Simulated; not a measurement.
# CuRhSe$_{2}$: single-point calculation (part 1 of 3)

The run: single-point calculation of CuRhSe$_{2}$ (R-3m, 4 atoms in the cell). Method and program: DFT PBE+U, scalar-relativistic, plane waves, PAW, Ueff = 5 eV on Rh atom 2 d, spin-polarised.

The structure was built on a prototype by a generator; it need not be a known phase. It belongs to a series of runs on one base structure; here: from atoms, default search. Figures and captions count atoms from 1; the log counts them from 0 in places.

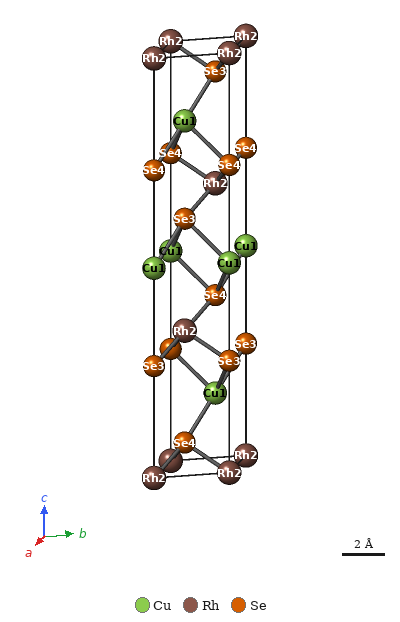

*The input geometry (ball-and-stick view of the cell 3 times as large as that of the calculation, set on its symmetry axes, seen slightly off an axis; atoms are numbered from 1 in the order of the input). An atom can appear more than once, as a periodic image.*

Near neighbours in the periodic cell (some may lie outside the picture): Cu has 6 Se at 3.02 Å; Rh has 6 Se at 2.59 Å; Se has 3 Cu at 3.02 Å and 3 Rh at 2.59 Å.

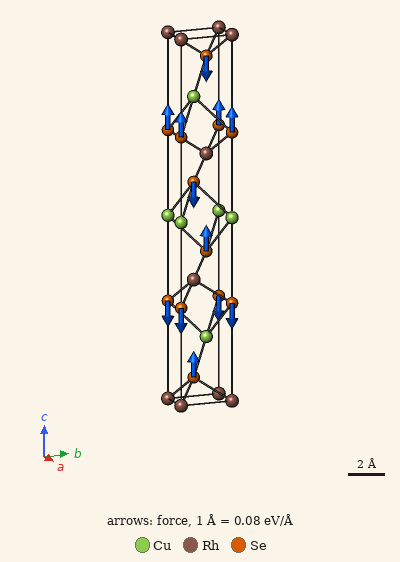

*Forces on the atoms as blue arrows (ball-and-stick view of the cell 3 times as large as that of the calculation, set on its symmetry axes, seen slightly off an axis).*

The largest act on Se3, Se4 (0.12 eV/Å). Atoms are counted from 1 in the order of the input and aren't labelled in the picture. The geometry is not a stationary point of this energy.

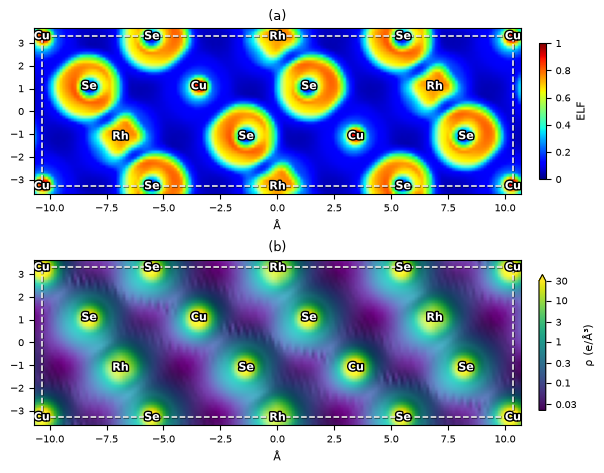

*(a) ELF; (b) valence electron density on the (110) plane of the conventional cell.*

Atoms in the plane: Cu, Rh and Se. Rh–Se (2.59 Å): ρ is about 0.43 e/Å³ halfway; the ELF is about 0.45 at the midpoint. Cu–Se (3.02 Å): ρ at the midpoint is about 0.16 e/Å³; the ELF peaks at about 0.80 in the valence shell of Se, 0.8 Å from its nucleus, and drops to about 0.10 between the two atoms. Away from the nuclei the density in this plane falls to 0.02 e/Å³ at its lowest. The strong features right at Cu and Rh lie inside the PAW spheres (semicore, d or f shells) and say nothing about bonding. The fields are those of the smooth PAW valence density.

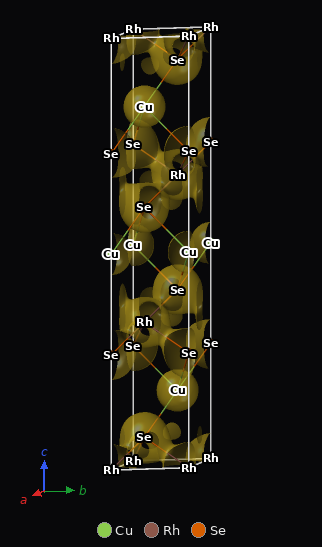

*Isosurface of the valence charge density (pseudo) at 0.3 e/Å³ (yellow), seen slightly off an axis. Sticks mark near contacts. The outline is the cell set on symmetry axes.*

At this value the density is joined into sheets; it holds about 90 % of the electrons treated as valence (semicore included). It is pinched off along the Cu–Se (3.02 Å) contacts. On the grid the lowest density along these lines, outside the cores, is 0.42 e/Å³ (Rh–Se, 2.59 Å) and 0.14 e/Å³ (Cu–Se, 3.02 Å).

The input and output of the run follow.

## Input file
```yaml
crystal:
  lattice:
    - [1.90011889, 1.09703415, 6.89815667]
    - [-1.90011889, 1.09703415, 6.89815667]
    - [0.0, -2.19406831, 6.89815667]
  atoms:
    - { symbol: Cu, position: [0.5, 0.5, 0.5] }
    - { symbol: Rh, position: [0.0, 0.0, 0.0], spin: 4.0 }
    - { symbol: Se, position: [0.2667, 0.2667, 0.2667] }
    - { symbol: Se, position: [0.7333, 0.7333, 0.7333] }
basis:
  ecutwfc: 420
  ecutrho_ratio: 4
kpoints:
  mp_grid: { grid: [6, 6, 6] }
hamiltonian:
  xc: pbe
  hubbard: { sites: [{ site: 1, l: d, u_eff: 5.0 }] }
scf:
  occupations: { method: gaussian, width: 0.05 }
output:
  forces: true
  stress: true
  eigenvalues: true
  populations: true
  hubbard: { sites: [{ site: 1, l: d }] }
  write_density: true
  write_potential: true
  elf: true
  volumetric_format: npy
magnetization:
  spin_polarized: true
```

Launched with:
```bash
dft run input.yaml --threads 2 --pin off --max-ram 3072MiB --backend cpu --events-out ev --progress --plain --runs-dir out
```

## Output
```
Warning: where an SCF of this run starts from atoms to list the orders of its open shells, Rh (site 1, from 0) starts with 2.00 μB on its 4d shell and 1.00 μB on its 5s shell, in the place of the 4.00 μB that the deck gives it: its open shells can hold no more by Hund's first rule. To start from spheres of the given moment, type scf.initial_density.shell_occupations: []
basis.fft_grid_basis auto: the FFT boxes are laid along the combinations [[1, -1, 0], [0, 1, 0], [0, -1, 1]] of the cell's own vectors, 3.800, 7.239 and 3.800 Å long. The dense box has 27×50×27 points. Along the cell's own vectors, as sized, it would have 50×50×50, 3.43 times as many. Of the 12 symmetry operations that the crystal satisfies within crystal.symmetry.tolerance (time reversal apart; of a slab, those that keep its plane) the dense box along the cell's own vectors carries 12, and the one as laid loses 8 of those. basis.fft_grid_basis: typed keeps the cell's own vectors: state it where this run's energies or levels are differenced outside the engine with another run's, or held beside a run that keeps those vectors. Those combinations have planes normal to reciprocal vector 3, as the cell's own vectors have. Each planar average written beside output.write_density, output.write_potential has a row for each plane of the box: 27. The volumetric files lie along those combinations, not along the cell's own vectors: a cube or XSF file states them, and fields.json those of NumPy files.
Cu: projections on atomic orbitals take those of the free atom [Ne] 3s2 3p6 3d10 4s1, of charge +0.00 (hamiltonian.pseudopotentials.projection_atoms); the dataset's partial waves leave at most 2.0e-6 of an orbital's norm unspanned inside its sphere
Rh: projections on atomic orbitals take those of the free atom [Ar 3d10] 4s2 4p6 4d8 5s1, of charge +0.00 (hamiltonian.pseudopotentials.projection_atoms); the dataset's partial waves leave at most 8.9e-6 of an orbital's norm unspanned inside its sphere
Se: projections on atomic orbitals take those of the free atom [Ar] 3d10 4s2 4p4, of charge +0.00 (hamiltonian.pseudopotentials.projection_atoms); the dataset's partial waves leave at most 2.3e-6 of an orbital's norm unspanned inside its sphere
Engine: dft, aarch64-unknown-linux-gnu
Pseudopotentials: kind: paw
Pseudopotential: Cu, paw, valence charge 19, recommended cutoff 420 eV (normal), Cu.paw
Pseudopotential: Rh, paw, valence charge 17, recommended cutoff 420 eV (normal), Rh.paw
Pseudopotential: Se, paw, valence charge 16, recommended cutoff 420 eV (normal), Se.paw
Functional definition: PBE
  parameter kappa = 0.804
  parameter beta = 0.06672455060314922
  exchange = pbe_x(kappa = kappa, mu = beta*pi^2/3)
  correlation = pbe_c(beta = beta)
Crystal: 4 atoms, lattice volume = 86.275 Å³
Basis set: ecut = 420 eV, 1685 PW (Γ), FFT grids on a1−a2, a2, −a2+a3, exchange–correlation on 54×100×54 points (8 copies of the dense FFT grid, shifted against one another)
Bands: 44, of which v1, the nominal top of the filled ones, is band 34 counted from 1 (33 counted from 0)
Symmetry: 12 space group operations
Space group: R-3m (ITA 166), of the structure as read, at distance tolerance 4.4e-5 Å
Magnetic group: BNS 166.97 (UNI 1327), of the structure as read, at distance tolerance 4.4e-5 Å
k-points: 32 of 216
Non-local potential: Cu, projectors of the file, l = 0: 3, l = 1: 2, l = 2: 3, l = 3: 1
Non-local potential: Rh, projectors of the file, l = 0: 3, l = 1: 2, l = 2: 2, l = 3: 1
Non-local potential: Se, projectors of the file, l = 0: 2, l = 1: 2, l = 2: 3, l = 3: 1
PAW form: soft (Blöchl's): semilocal exchange-correlation on the pseudo side does not see the compensation charge
PAW one-centre angular grid: Cu, 590 points (default); XC on 64 Gauss nodes
PAW one-centre angular grid: Rh, 590 points (default); XC on 64 Gauss nodes
PAW one-centre angular grid: Se, 590 points (default); XC on 64 Gauss nodes
Initial density: superposition of atomic densities (chi_scale 0.1, normalization cell, long waves kept (reshape's long-wave potential 0.27 eV rms))
Starting moments: Σ|m| = 4 μB on 1 of 4 sites
Initial wavefunctions: pseudopotential atomic-orbital guess
Functional: x = pbe(κ = 0.804, μ = 0.2195149727645171), c = pbe(β = 0.06672455060314922)
```

Time and hardware: the run behind this (4 atoms in its input) took 4 min on 2 threads of Arm Neoverse N1, with a peak memory of 0.99 GiB. The host was shared, and the program was a development build.
